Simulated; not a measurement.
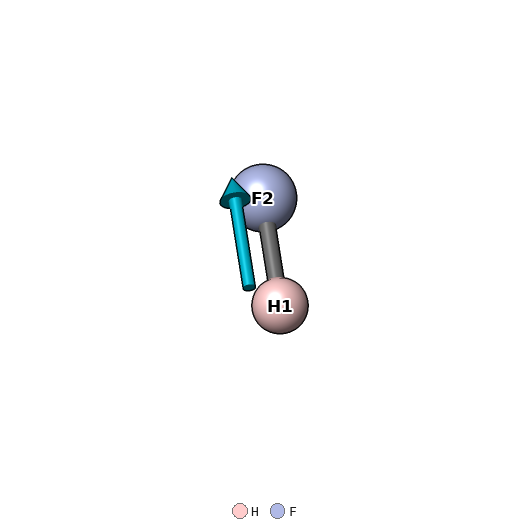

The arrows show one normal mode. Harmonic vibrations computed with RKS PBE0-D4/def2-TZVP at a stationary point of the same level.

What kind of motion is it?

Answer. Mostly F–H stretching.

Estimate its harmonic wavenumber.

Answer. 4153 cm⁻¹; it is mode 1 of 1 counted from the lowest.

Time and hardware: the PBE0-D4/def2-TZVP vibrational analysis behind this (2 atoms in its input) took 0.7 s (wall time) on 4 threads of Arm Neoverse V2. The host was shared with other jobs. The program was a development build.
